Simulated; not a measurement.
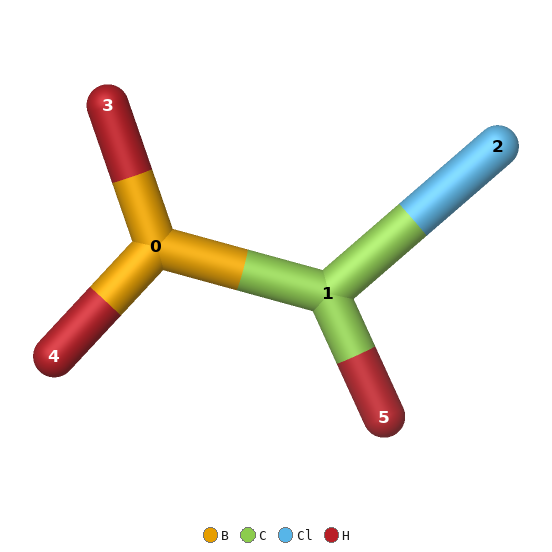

The structure as it stands in the input. Atoms are numbered from 0, in the order of the input.

Input file:

```yaml
crystal:
  periodic: [false, false, false]
  atoms:
    - {symbol: B, position_ang: [-0.547960, 0.067760, -0.577130]}
    - {symbol: C, position_ang: [0.426360, 0.120810, 0.468090]}
    - {symbol: Cl, position_ang: [1.230390, -1.336730, 1.166400]}
    - {symbol: H, position_ang: [-0.929000, -0.941730, -1.098140]}
    - {symbol: H, position_ang: [-1.015610, 1.111330, -0.957280]}
    - {symbol: H, position_ang: [0.835830, 0.978560, 0.998050]}
basis:
  gaussian: {orbitals: def2-TZVPD}
total_charge: -1
hamiltonian: {xc: pbe0, dispersion: d4}
relax: {f_tol: 0.005, max_steps: 200}
```

Command:

```sh
dft run in.yaml --threads 2 --pin off --events-out ev --progress --plain --max-ram 4352MiB
```

Result (its end):

```
mean field -14279.55622214 eV, -524.7640121327 hartree, gradient 4.1e-5 eV, S^2 0.000000; 1 other end points of the search recorded, 0 dependent functions left out
the calculation of the forces begins
reference -14279.55626234 eV, -524.7640136103 hartree; 16, 16 occupied and 131, 131 virtual orbitals, 800 factors
Total energy: -14279.64996770 eV, -524.7674572186 hartree
Atom 0 at    -0.548664     0.070746    -0.577511 Å, force     0.001047    -0.001792     0.000992 eV/Å
Atom 1 at     0.432183     0.114742     0.473962 Å, force     0.000492     0.001723     0.000222 eV/Å
Atom 2 at     1.234618    -1.338744     1.168346 Å, force    -0.000638    -0.000348    -0.000496 eV/Å
Atom 3 at    -0.931092    -0.955455    -1.099612 Å, force    -0.000958    -0.000356    -0.001130 eV/Å
Atom 4 at    -1.017102     1.128638    -0.959785 Å, force    -0.000088     0.000179     0.000091 eV/Å
Atom 5 at     0.830067     0.980074     0.994590 Å, force     0.000145     0.000594     0.000322 eV/Å
Dipole moment:     0.493309    -0.267839     0.496479 e Å
```

Timing: the PBE0-D4/def2-TZVPD relaxation behind this (6 atoms in its input) took 19 s on 2 threads of Arm Neoverse V1. The host was shared, so the time is rough. The program was a development build.
